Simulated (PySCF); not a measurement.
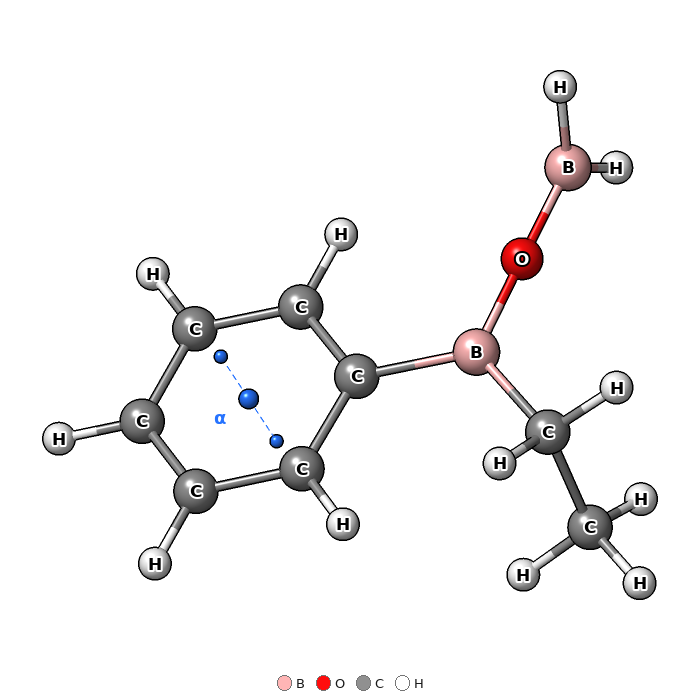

The small points mark where nucleus-independent chemical shifts (NICS) were computed: at the centre of each lettered ring and 1 Å above and below it. Computed geometry: PBE0-D3(BJ)/def2-SVP optimisation. No frequency run is at hand to confirm it as a minimum. Properties computed with GIAO PBE0/pcSseg-1 NMR shielding, non-relativistic, IEF-PCM dichloromethane (PySCF 2.14.0).

Give NICS(0), NICS(1) and the out-of-plane component NICS(1)zz for each ring (means of the two sides).

```json
{"ring": "α", "members": "C6", "NICS(0)": "−7.5", "NICS(1)": "−11.2", "NICS(1)zz": "−28.1"}
```

Values in ppm.

What do the values say about the ring currents?

Ring α: diatropic, as in an aromatic ring. NICS is one index among several.

Time and hardware: the PBE0/pcSseg-1 NMR shielding run behind this (23 atoms in its input) took 60 s (wall time) on one thread (processor not recorded).
